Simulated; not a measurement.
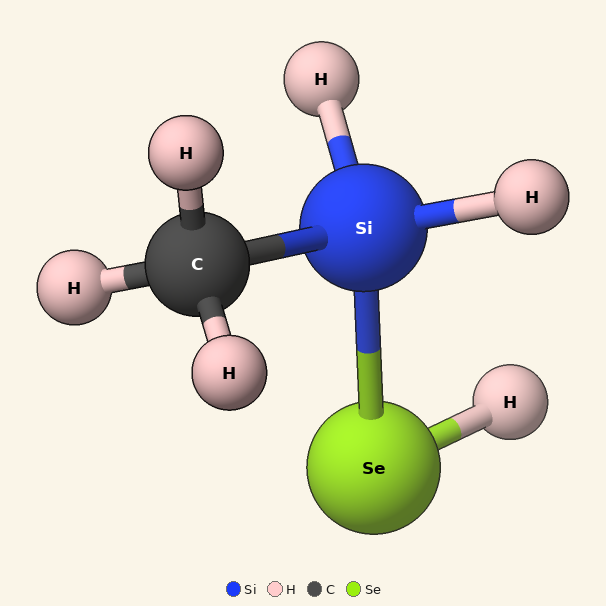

The geometry was computed by an optimisation with PBE0-D4/def2-TZVP. Level of theory: RKS PBE-D4/def2-TZVPP.

What does the calculation give?

The species is CH₆SeSi.
- dispersion correction: −17.5 kJ/mol

Time and hardware: the PBE-D4/def2-TZVPP run behind this (9 atoms in its input) needed 1.6 s of wall time on 8 threads of Intel Xeon at 2.5 GHz. The host was shared, so the time is rough. The program was a development build.
